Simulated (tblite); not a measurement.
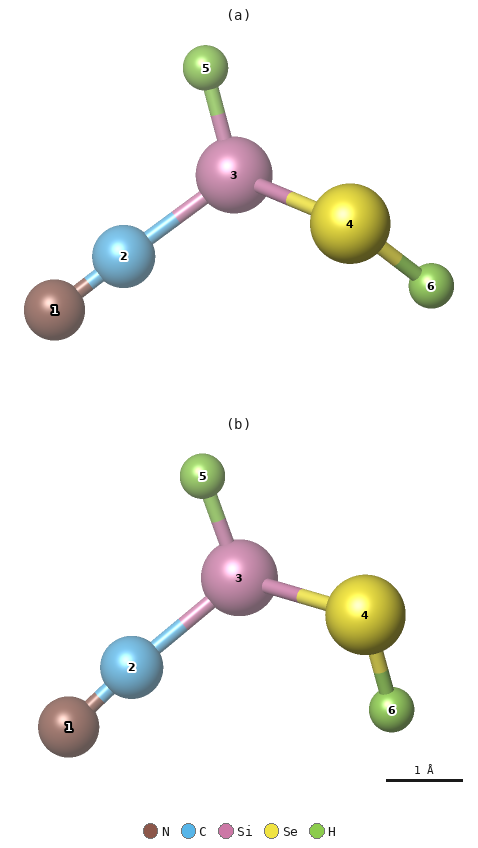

The structure of CH₂NSeSi (multiplicity 2) before (top) and after (bottom) a relaxation, at one scale.

Style: ball-and-stick. Shown at a tilt.

Theory: tblite 0.8.0, GFN2-xTB geometry optimisation, gas phase. 

**Describe what moved and what it gained.**

The largest move after the best rigid fit is that of H6, 0.56 Å. By element the largest moves are H 0.56 Å, Se 0.33 Å, N 0.22 Å, C 0.12 Å, Si 0.11 Å. Some distances before and after: Se4–H6 1.541 → 1.442 Å, C2–Si3 1.815 → 1.854 Å, Si3–H5 1.476 → 1.459 Å, N1–C2 1.157 → 1.149 Å. Bond angles that change, for instance: Si3–Se4–H6 107.1° → 94.7°, N1–C2–Si3 177.5° → 173.3°, Se4–Si3–H5 111.5° → 108.0°. Among other motions, groups turn about Si3–Se4 by about 35°. The energy falls by 0.165 eV in 56 geometry steps.

Timing: the GFN2-xTB geometry optimisation behind this (6 atoms in its input) took 0.35 s of wall time on one thread of Arm Neoverse N1, with a peak memory of 0.18 GiB. The host was shared, so the time is rough.
